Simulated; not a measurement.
# Single-point calculation of AlN

- system: AlN (12 atoms in the cell)
- method: DFT, PBEsol, plane waves, PAW, no spin polarisation

Figures and captions count atoms from 1; the log counts them from 0 in places.

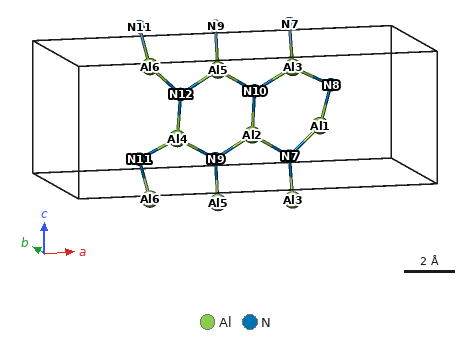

Fig. 1: The structure as given in the input (ball-and-stick view of the cell of the calculation, with the vacuum cut short, seen slightly off an axis; neighbours outside the cell are drawn fainter; atoms are numbered from 1 in the order of the input). Near neighbours in the crystal (not all of them lie inside the picture): Al has 2 N at 1.71 to 1.76 Å; Al has 3 N at 1.78 to 1.83 Å; N has 3 Al at 1.76 to 1.83 Å; N has 2 Al at 1.71 to 1.78 Å.

### Input file
```yaml
crystal:
  lattice:
    - [16.8, 0.0, 0.0]
    - [0.0, 9.3, 0.0]
    - [0.0, 0.0, 5.4257648366]
  atoms:
    - { symbol: Al, position: [0.7124814035, 0.5, 0.3718529395] }
    - { symbol: Al, position: [0.5428477365, 0.5, 0.3241172829] }
    - { symbol: Al, position: [0.6440459435, 0.5, 0.8200285626] }
    - { symbol: Al, position: [0.3559540565, 0.5, 0.3200285626] }
    - { symbol: Al, position: [0.4571522635, 0.5, 0.8241172829] }
    - { symbol: Al, position: [0.2875185965, 0.5, 0.8718529395] }
    - { symbol: "N", position: [0.6357655443, 0.5, 0.1518170621] }
    - { symbol: "N", position: [0.7392883026, 0.5, 0.6766425986] }
    - { symbol: "N", position: [0.4511473516, 0.5, 0.1555415542] }
    - { symbol: "N", position: [0.5488526484, 0.5, 0.6555415542] }
    - { symbol: "N", position: [0.2607116974, 0.5, 0.1766425986] }
    - { symbol: "N", position: [0.3642344557, 0.5, 0.6518170621] }
basis:
  ecutwfc: 420
kpoints:
  mp_grid: { grid: [1, 1, 6] }
hamiltonian:
  xc: pbesol
scf:
  occupations: { method: tetrahedron_uncorrected }
output:
  forces: true
  eigenvalues: true
  stress: true
```

Machine: 4 threads of Intel Xeon (Granite Rapids), 64 GiB of memory available, shared host.

Launch command:
```bash
dft run input.yaml --threads 4 --pin off --max-ram 9216MiB --backend cpu --events-out ev --progress --plain --runs-dir out
```

### What the program printed
```
Engine: dft, x86_64-unknown-linux-gnu
Pseudopotentials: kind: paw
Pseudopotential: Al, paw, valence charge 3, recommended cutoff 420 eV (normal), Al.paw
Pseudopotential: N, paw, valence charge 5, recommended cutoff 420 eV (normal), N.paw
Functional definition: PBEsol
  exchange = pbesol_x
  correlation = pbesol_c
Crystal: 12 atoms, lattice volume = 847.721 Å³
Basis set: ecut = 420 eV, 16501 PW (Γ), exchange–correlation on 240×128×80 points (8 copies of the dense FFT grid, shifted against one another)
Bands: 36, of which v1, the nominal top of the filled ones, is band 24 counted from 1 (23 counted from 0)
Symmetry: 4 space group operations
Space group: Pmc21 (ITA 26), of the structure as read, at distance tolerance 9.5e-5 Å
k-points: 4 of 6 (time reversal used)
Non-local potential: Al, projectors of the file, l = 0: 2, l = 1: 2, l = 2: 1
Non-local potential: N, projectors of the file, l = 0: 2, l = 1: 2, l = 2: 1
PAW form: soft (Blöchl's): semilocal exchange-correlation on the pseudo side does not see the compensation charge
PAW frozen core: Al, regenerated for the run's functional, and the local potential with it (the file was generated under x = pbe(κ = 0.804, μ = 0.2195149727645171), c = pbe(β = 0.06672455060314922))
PAW frozen core: N, regenerated for the run's functional, and the local potential with it (the file was generated under x = pbe(κ = 0.804, μ = 0.2195149727645171), c = pbe(β = 0.06672455060314922))
PAW one-centre angular grid: Al, 110 points (default); XC on 64 Gauss nodes
PAW one-centre angular grid: N, 110 points (default); XC on 64 Gauss nodes
Initial density: superposition of atomic densities (neutral atoms: chi_scale 0, normalization atom), corrected by the library's trained network
Initial wavefunctions: pseudopotential atomic-orbital guess
Functional: x = pbesol(κ = 0.804, μ = 0.12345679012345678), c = pbesol(β = 0.046)
SCF iter   1: F=—  HF=-5421.251240 eV  |F-HF|=—  |Δ(HF+E_count)|=         —  Δρ=4.47e-3  dr2=2.47e-1  ethr=1.77e-3  ⟨swp⟩=9.0  Hψ=882  notcnv=0  defer=1
preconditioner: auto → Resta (q_TF=auto, 1.691 Å⁻¹)  ε∞=1.9  [insulator: Δε(μ)=1.951 eV  Ē_g=9.504 eV  n_scr=70 (ndim 8)  ℏωp=8.8 eV  f_vac=0.669  ε∞_Penn≈1.9  vacuum switching on, ρ_ref=6.6e-3 e/Å³]
SCF iter   2: F=—  HF=-5421.215958 eV  |F-HF|=—  |Δ(HF+E_count)|=   3.53e-2  Δρ=3.20e-3  dr2=9.34e-2  ethr=5.15e-4  ⟨swp⟩=3.0  Hψ=314  notcnv=0  defer=22
SCF iter   3: F=—  HF=-5421.202582 eV  |F-HF|=—  |Δ(HF+E_count)|=   1.34e-2  Δρ=1.02e-3  dr2=1.62e-2  ethr=1.95e-4  ⟨swp⟩=2.2  Hψ=226  notcnv=0  defer=22
SCF iter   4: F=—  HF=-5421.203927 eV  |F-HF|=—  |Δ(HF+E_count)|=   1.34e-3  Δρ=7.55e-4  dr2=5.68e-3  ethr=3.37e-5  ⟨swp⟩=3.0  Hψ=233  notcnv=0  defer=22
SCF iter   5: F=—  HF=-5421.204421 eV  |F-HF|=—  |Δ(HF+E_count)|=   4.94e-4  Δρ=1.23e-4  dr2=1.69e-4  ethr=1.18e-5  ⟨swp⟩=4.5  Hψ=280  notcnv=0  defer=21
SCF iter   6: F=—  HF=-5421.204711 eV  |F-HF|=—  |Δ(HF+E_count)|=   2.90e-4  Δρ=5.87e-5  dr2=2.85e-5  ethr=3.51e-7  ⟨swp⟩=6.0  Hψ=320  notcnv=0  defer=21
SCF iter   7: F=—  HF=-5421.204688 eV  |F-HF|=—  |Δ(HF+E_count)|=   2.28e-5  Δρ=2.25e-5  dr2=4.53e-6  ethr=5.93e-8  ⟨swp⟩=4.0  Hψ=287  notcnv=0  defer=21
SCF iter   8: F=—  HF=-5421.204694 eV  |F-HF|=—  |Δ(HF+E_count)|=   5.67e-6  Δρ=4.16e-6  dr2=1.60e-7  ethr=9.44e-9  ⟨swp⟩=5.0  Hψ=260  notcnv=0  defer=21
SCF iter   9: F=-5421.204695 eV  HF=-5421.204695 eV  |F-HF|=3.87e-8  |Δ(HF+E_count)|=   6.75e-7  Δρ=9.93e-7  dr2=6.36e-9  ethr=2.08e-10  ⟨swp⟩=11.2  Hψ=690  notcnv=0
SCF 1 converged in 9 iterations: F = -5421.204695 eV  dr2 = 6.36e-9
  greatest PAW one-centre occupation: 0.807 electrons in one spin orbital (limit 2), on the N atom at site 10 (counted from 0), in its partial waves of l = 0
SCF converged after 9 iterations
Free energy (F): -5421.204695 eV
Harris-Foulkes:  -5421.204695 eV  (|F-HF|=3.87e-8)
Internal energy: -5421.204695 eV  (E = F + TS)
E sigma→0 (E₀):  -5421.204695 eV
Fermi energy:    -3.556017 eV
--- Per-component energies (eV) ---
  E_band       = -407.412633
  E_kinetic    = 920.557585
  E_local      = -7340.948835  (includes V_loc(G=0)·N_el)
  E_nonlocal   = 340.262283
  E_hartree    = 3217.348505
  E_xc         = -588.307223
  E_vxc        = -623.139923  (∫ρ·V_xc dr)
  E_paw        = -3465.720264  (= ΣΔE_a)
  E_vpaw       = -138.841133  (= ΣTr[D̂ρ^β])
  E_aug_tail   = 0.000538  (compensation charges beyond the density's cutoff)
  E_ewald      = 1495.319290
  E_core_change = 0.283427  (= ΣΔE_core)
  E_smearing   = -0.000000  (= −TS)
  E_closure    = -0.000000  (closes the sum)
  Σ components = -5421.204695   (vs F -5421.204695, Δ=0.00e0)
--- Forces (eV/Å), atoms counted from 1 ---
  atom   1  Al     0.00275295     0.00000000    -0.00721223
  atom   2  Al    -0.00645487     0.00000000    -0.00025099
  atom   3  Al    -0.00124996     0.00000000    -0.00328445
  atom   4  Al     0.00124996     0.00000000    -0.00328445
  atom   5  Al     0.00645487     0.00000000    -0.00025099
  atom   6  Al    -0.00275295     0.00000000    -0.00721223
  atom   7  N      0.00660067     0.00000000     0.00384286
  atom   8  N      0.00930292     0.00000000     0.00044022
  atom   9  N     -0.01069720     0.00000000     0.00652182
  atom  10  N      0.01069720     0.00000000     0.00652182
  atom  11  N     -0.00930292     0.00000000     0.00044022
  atom  12  N     -0.00660067     0.00000000     0.00384286
  max |Σ_I F_I| component: 1.14e-4 eV/Å
--- Stress (GPa, compression-positive) ---
        0.022903       0.000000       0.000000
        0.000000       0.015450       0.000000
        0.000000       0.000000       0.016976
  P = ⅓ Tr σ = 0.0184 GPa (0.184 kbar)
--- Band table (eV) ---
  k-point 0: bands = ["-17.7505", "-17.3227", "-16.5622", "-16.3526", "-15.4738", "-15.4345", "-8.9851", "-8.3297", "-7.9409", "-7.8330", "-6.7836", "-6.7214", "-6.3136", "-6.2598", "-5.6396", "-5.6264", "-5.1282", "-4.9704", "-4.6396", "-4.3672", "-4.0289", "-3.9668", "-3.6315", "-3.5560", "-1.6819", "-1.2963", "0.0333", "1.0459", "1.1888", "1.4361", "1.7111", "1.8042", "1.8213", "2.0803", "2.1247", "2.2988"]
  k-point 1: bands = ["-17.6836", "-17.2833", "-16.5839", "-16.4467", "-15.4980", "-15.4536", "-8.7839", "-8.4687", "-8.1816", "-7.7132", "-6.6687", "-6.5923", "-6.3312", "-6.1705", "-5.5735", "-5.5464", "-5.2099", "-5.0810", "-4.6535", "-4.5302", "-3.9909", "-3.9640", "-3.6947", "-3.5875", "-1.4411", "-1.1617", "0.0942", "1.0436", "1.3095", "1.4148", "1.6092", "1.7601", "1.9449", "2.0145", "2.0821", "2.3022"]
  k-point 2: bands = ["-17.4991", "-17.2056", "-16.6577", "-16.6570", "-15.5350", "-15.4964", "-8.6201", "-8.5163", "-8.2517", "-7.6874", "-6.8206", "-6.3102", "-6.1119", "-5.9149", "-5.8798", "-5.4219", "-5.1046", "-5.0769", "-4.8924", "-4.7516", "-3.9531", "-3.9392", "-3.7799", "-3.6642", "-0.9944", "-0.8737", "0.3392", "1.0777", "1.2974", "1.3506", "1.6528", "1.6549", "1.7176", "2.0295", "2.0392", "2.0416"]
  k-point 3: bands = ["-17.2708", "-17.2708", "-16.7453", "-16.7453", "-15.5340", "-15.5340", "-8.6513", "-8.6513", "-7.7910", "-7.7910", "-6.7739", "-6.7739", "-5.8432", "-5.8432", "-5.5522", "-5.5522", "-5.0687", "-5.0687", "-4.9568", "-4.9568", "-3.9306", "-3.9306", "-3.7537", "-3.7537", "-0.7513", "-0.7513", "0.8492", "0.8492", "1.2562", "1.2562", "1.5881", "1.5881", "1.6790", "1.6790", "2.0560", "2.0560"]
```

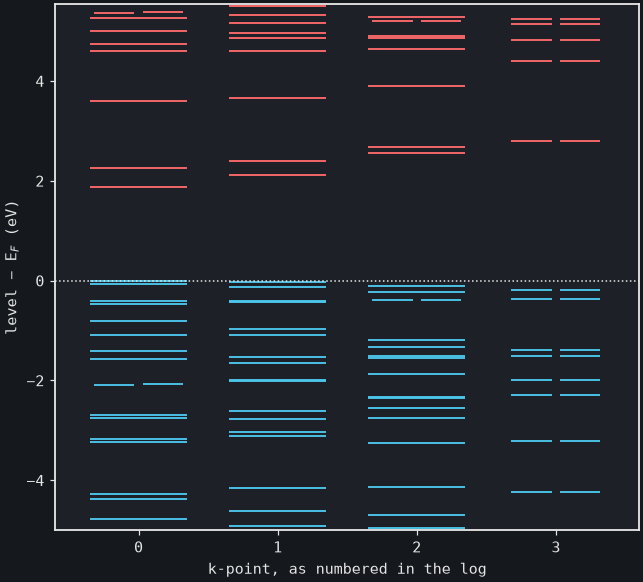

Fig. 2: Kohn–Sham levels near the Fermi level (dotted) at the few k-points that the log prints; levels within 0.02 eV of each other stand side by side. Among these points the highest filled and lowest empty levels are 1.87 eV apart, which is the gap on the mesh.

### Summary

- outcome: converged
- electrons treated: 48
- free energy: −5421.2047 eV
- Fermi energy: −3.556 eV
- gap on the k-point mesh: 1.87 eV
- largest force (length of the vector): 0.013 eV/Å
- wall time: 3.2 s (CPU time 9.3 s)
- peak memory: 1 GiB

### Notes

Settings chosen away from the usual ones: scf.occupations.width removed; scf.occupations.method set to tetrahedron_uncorrected (from gaussian).
